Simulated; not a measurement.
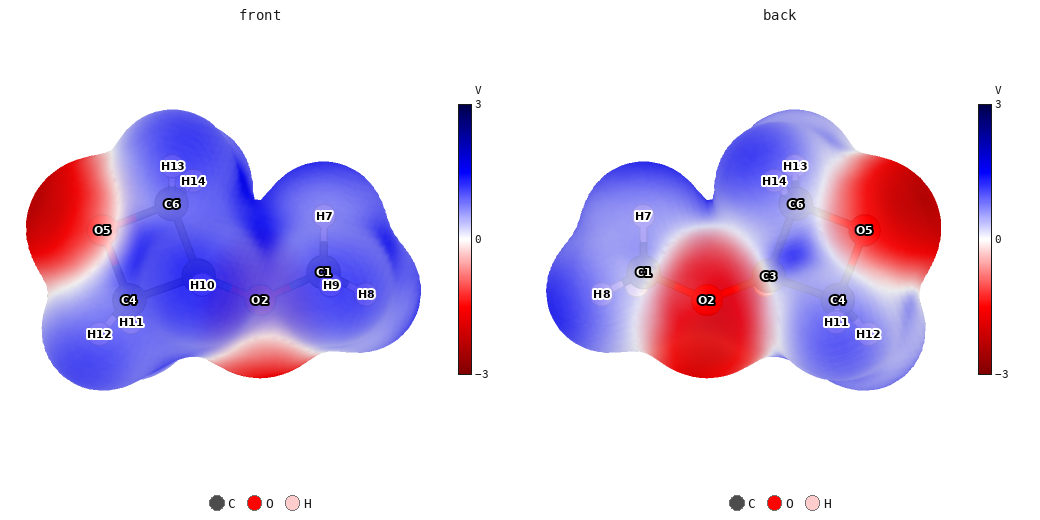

Figure 1: C$_{4}$H$_{8}$O$_{2}$ (SMILES COC1COC1). The molecular electrostatic potential painted on the density surface at 0.004 e/bohr³, seen from the front and from behind; the colour scale runs from red (negative) to blue (positive).

The fields and orbitals are those of the mean-field reference, not of the correlated method; not at a stationary point (largest force 1.8 eV/Å).

Computed with an electronic-structure code, MP2, Gaussian basis.

```xyz
14

C     2.0608    0.4814   -0.1144
O     1.0466   -0.4681   -0.4104
C    -0.1864   -0.3184    0.3317
C    -1.3381   -1.2547   -0.0575
O    -2.2646   -0.1424   -0.1517
C    -1.1548    0.7886   -0.1070
H     1.7117    1.4918   -0.3455
H     2.9361    0.2593   -0.7299
H     2.3421    0.4145    0.9404
H     0.0008   -0.3243    1.4126
H    -1.2334   -1.7673   -1.0188
H    -1.6382   -1.9693    0.7138
H    -1.3176    1.5814    0.6280
H    -0.9650    1.2276   -1.0914
```

Which sites attract a positive test charge, and which a negative one?

A positive charge is drawn to the negative regions and a negative charge to the positive ones. The most negative region (about −2.2 V) lies over O5, the most positive (about +1.5 V) over C1, C3 and C6. O5 is a likely acceptor of a hydrogen bond.

Time and hardware: the run behind this (14 atoms in its input) took 7 s of wall time on one thread of Arm Neoverse V1. The host was shared with other jobs. The program was a development build.
